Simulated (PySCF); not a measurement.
**C₄H₅NO: NMR shielding calculation**

C₄H₅NO, SMILES N#CCCC=O, computed with GIAO PBE0/pcSseg-1 NMR shielding, non-relativistic, gas phase (PySCF 2.14.0).

The geometry comes from this level: GFN2-xTB. It belongs to a series of runs on one base structure; here: PBE0/pcSseg-1; conv 1e-08; damp 0.2. Figures and captions count atoms from 1; the log counts them from 0 in places.

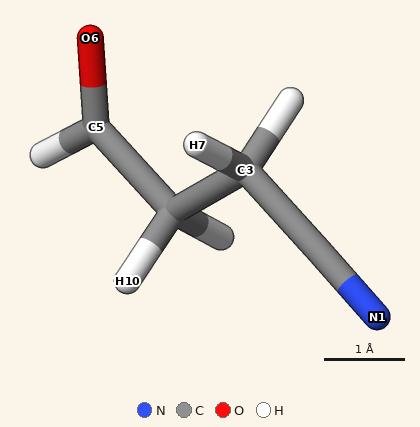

Figure 1. The structure as given in the input (stick view, seen at a tilt; atoms are numbered from 1 in the order of the input).

## Results in brief

| quantity | value |
| --- | --- |
| outcome | converged |
| total energy | −285.020705 hartree |
| HOMO | −8.11 eV |
| LUMO | −1.18 eV |
| dipole moment | 3.01 D |
| isotropic shielding, N | −33.9 ppm |
| isotropic shielding, C | −16.5 to 176.3 ppm |
| isotropic shielding, O | −353.9 ppm |
| isotropic shielding, H | 21.6 to 29.3 ppm |
| hardware | 1 CPU thread, shared host |
| wall time | 29 s |
| peak memory | 0.68 GiB |

## Notes

Settings chosen away from the usual ones: PBE0/pcSseg-1; conv 1e-08; damp 0.2.

## Input file
```
{"job": {"kind": "nmr", "xc": "PBE0", "basis": "pcSseg-1", "pop": true, "scf": {"conv": 1e-08, "damp": 0.2}}, "charge": 0, "multiplicity": 1}
N      2.943326    -0.765245     0.780556
C      2.006983    -0.255355     0.369043
C      0.812684     0.367894    -0.137391
C     -0.437026    -0.406373     0.291905
C     -1.690542     0.233708    -0.233633
O     -1.732321     1.223794    -0.904643
H      0.759423     1.394719     0.235014
H      0.866847     0.409450    -1.228787
H     -0.402272    -1.437269    -0.071852
H     -0.510416    -0.456476     1.382039
H     -2.611260    -0.306177     0.061648
```

The first line tells a small driver script what to run in PySCF; the rest is the geometry in Å.

Command:
```bash
OMP_NUM_THREADS=1 python <driver script> task.json out
```

## What the program printed
```
final grid: 93896 points
cycle   1  E = -284.8789635176  dE =  8.809e-01  |g| = 8.205e-01  |ddm| = 3.026e+00
cycle   2  E = -284.3747024273  dE =  5.043e-01  |g| = 1.785e+00  |ddm| = 2.519e+00
cycle   3  E = -285.0183812982  dE = -6.437e-01  |g| = 9.533e-02  |ddm| = 1.903e+00
cycle   4  E = -285.0198468609  dE = -1.466e-03  |g| = 5.980e-02  |ddm| = 1.153e-01
cycle   5  E = -285.0205575172  dE = -7.107e-04  |g| = 2.680e-02  |ddm| = 5.429e-02
cycle   6  E = -285.0206960157  dE = -1.385e-04  |g| = 6.571e-03  |ddm| = 2.153e-02
cycle   7  E = -285.0207045780  dE = -8.562e-06  |g| = 1.728e-03  |ddm| = 4.658e-03
cycle   8  E = -285.0207051866  dE = -6.087e-07  |g| = 3.555e-04  |ddm| = 2.010e-03
cycle   9  E = -285.0207052120  dE = -2.543e-08  |g| = 4.717e-05  |ddm| = 4.724e-04
cycle  10  E = -285.0207052125  dE = -4.746e-10  |g| = 9.499e-06  |ddm| = 7.141e-05
converged SCF energy = -285.0207052125

GIAO shielding tensors (ppm)
atom      isotropic    diamagn.    paramagn.     s11        s22        s33       span
  0 N      -33.943     339.810    -373.753   -202.931   -199.746    300.848    503.779
  1 C       63.373     259.296    -195.923    -55.570    -48.233    293.921    349.491
  2 C      176.298     248.222     -71.924    169.820    173.861    185.213     15.393
  3 C      140.292     253.881    -113.589    111.185    130.694    178.998     67.812
  4 C      -16.531     246.000    -262.531   -111.960    -35.720     98.087    210.046
  5 O     -353.947     400.394    -754.341   -991.549   -456.929    386.637   1378.186
  6 H       29.272      28.981       0.291     24.350     28.361     35.106     10.756
  7 H       29.271      29.098       0.173     24.345     28.369     35.100     10.755
  8 H       28.930      31.223      -2.293     25.730     28.104     32.956      7.226
  9 H       28.928      31.116      -2.188     25.726     28.102     32.955      7.230
 10 H       21.626      26.780      -5.154     19.497     19.843     25.539      6.042
```

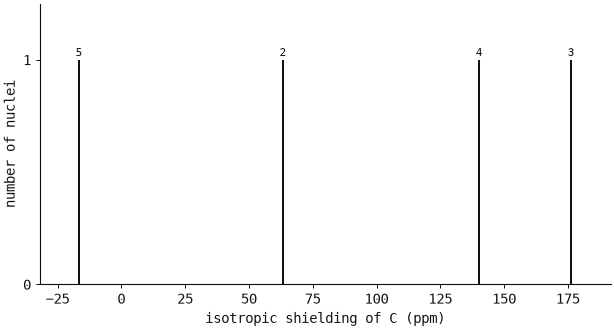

Figure 2. Isotropic shieldings of the carbon nuclei in this fixed geometry, labelled by atom number; shielding grows to the right, so chemical shift grows to the left. The least shielded is C5 (−16.5 ppm), the most shielded C3 (176.3 ppm).
